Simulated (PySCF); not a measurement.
C2H7Si: excited-state calculation

C2H7Si, multiplicity 2, computed with ADC(2)/6-31G*, UHF (PySCF 2.14.0).

The run did not end well. The geometry comes from this level: PBE0-D4/def2-TZVP.

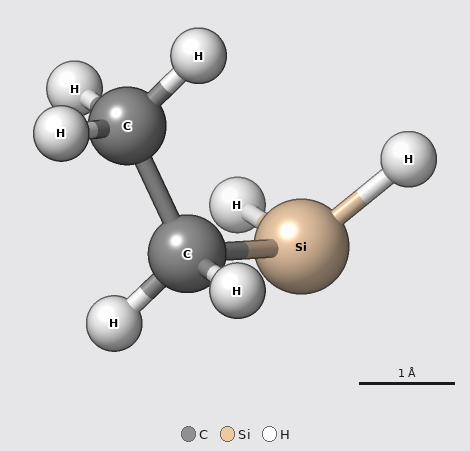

The structure as given in the input (ball-and-stick view, seen at an oblique angle).

**What the run reported**

- outcome: not converged
- SCF energy: −368.689566 hartree
- correlation energy: −0.328947 hartree
- basis functions: 60
- ⟨S²⟩: 0.753
- lowest excitation: 5.44 eV
- hardware: 1 thread of Arm Neoverse V1, 24 GiB of memory available, shared host
- wall time: 2.6 min
- peak memory: 0.2 GiB

The run did not converge. Its last values are not results.

**The input (run.py)**
```python
# CC[SiH2]
from pyscf import gto, scf, adc

mol = gto.M(
    atom='geometry.xyz',
    spin=1,
    charge=0,
    verbose=3,
    basis='6-31g*',
    max_memory=40,
)

mf = scf.UHF(mol)
mf.direct_scf_tol = 1e-05
mf.conv_tol = 1e-08
mf.max_cycle = 60
mf.kernel()

myadc = adc.ADC(mf, frozen=(7, 7))
myadc.method = 'adc(2)'

myadc.method_type = 'ee'
e, vec, osc, x = myadc.kernel(nroots=3)

roots = e * 27.211386
print('root  energy (eV)  strength')
for i, (w, f) in enumerate(zip(roots, osc), 1):
    print('%3d %10.4f %10.5f' % (i, w, f))
```

**File geometry.xyz**
```
10
C2H7Si
C     -0.795600     0.528400    -0.645600
C     -0.153600    -0.745600    -0.096400
Si     1.313800    -0.405300     1.031300
H     -1.643600     0.295400    -1.296300
H     -0.082300     1.114700    -1.230000
H     -1.163500     1.168900     0.159600
H      0.186400    -1.386700    -0.915900
H     -0.887500    -1.332500     0.465000
H      0.908800     0.394100     2.224400
H      2.400000     0.317200     0.306900
```

Launched with:
```bash
OMP_NUM_THREADS=1 python run.py
```

**Output**
```
WARN: HOMO -0.109904718885597 >= LUMO -0.109904718885597

SCF not converged.
SCF energy = -368.689566484648 after 60 cycles  <S^2> = 0.7534219  2S+1 = 2.003419
MP2 correlation energy of reference state (a.u.) = -0.32894740
root  energy (eV)  strength
  1     5.4353    0.02679
  2     5.8578    0.03479
  3     5.9884    0.00515
```
